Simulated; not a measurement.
# Honeycomb BeS monolayer: how its atoms lie

Honeycomb BeS monolayer; a = 3.440 Å in the plane. This is the relaxed structure, by PBE with D3(BJ) dispersion.

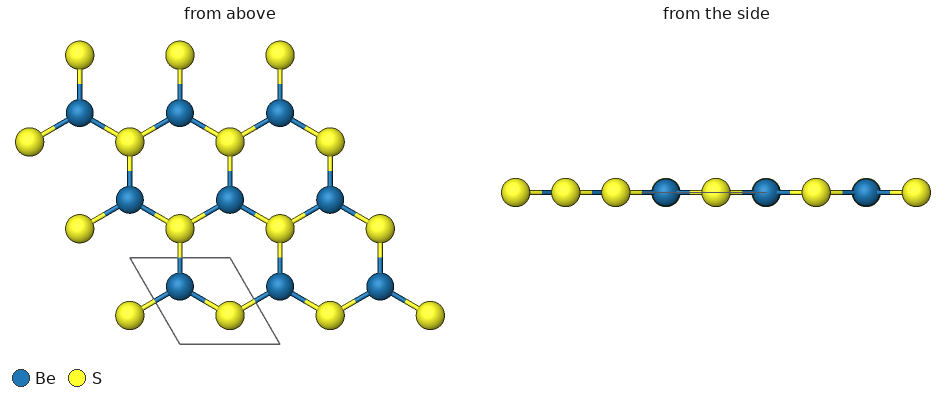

All atoms lie in one plane. Each Be has three S neighbours, 1.99 Å away, in a flat triangle.

Cost of the run (cell relaxation, PBE-D3(BJ), BeS, 2 atoms, k-mesh 12×12×1, cutoff 420 eV): 12 s of wall time on 2 threads of Arm Neoverse V1, shared host.
